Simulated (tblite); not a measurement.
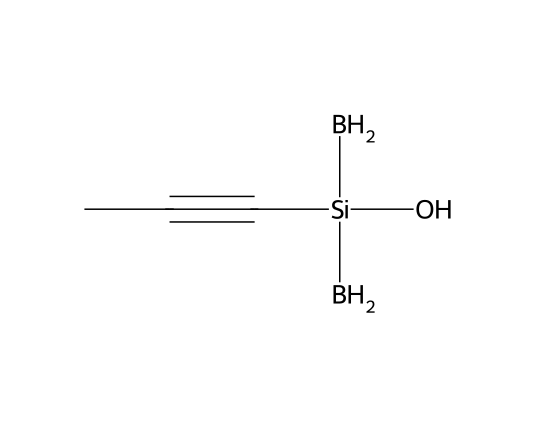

Source: calculation with tblite.

A structural formula.

> Give its SMILES.

B[Si](B)(O)C#CC

> What is the molecular formula?

C3H8B2OSi.

> An optimisation with GFN2-xTB gave a structure of which point group?

C1.

The GFN2-xTB harmonic vibrations run behind this (15 atoms in its input) took 0.84 s on one thread of AMD EPYC 7R43, with a peak memory of 0.18 GiB. The host was shared with other jobs.
